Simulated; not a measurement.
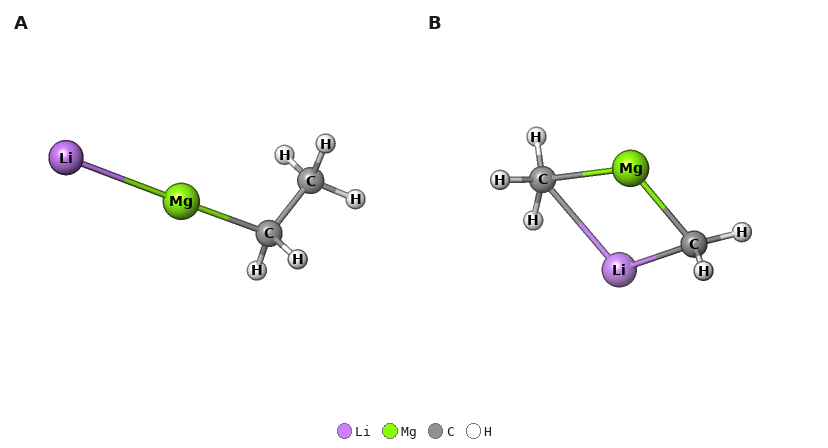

2 stationary structures of one formula. Geometries: PBE0-D4/def2-TZVP. Electronic energies: RHF-CCSD(T) (frozen core)/def2-TZVPP, without zero-point energy. No frequency run is at hand to confirm each as a minimum. Each is one conformer, not always the lowest.

**Rank them by energy, lowest first.**

A is lowest; B lies 16.8 kcal/mol above it.

Timing: two timed runs behind this (CCSD(T)/def2-TZVPP; inputs of 9 atoms) needed 68 s of wall time each, on 2 threads of Arm Neoverse V1. The hosts were shared, and the program was a development build.
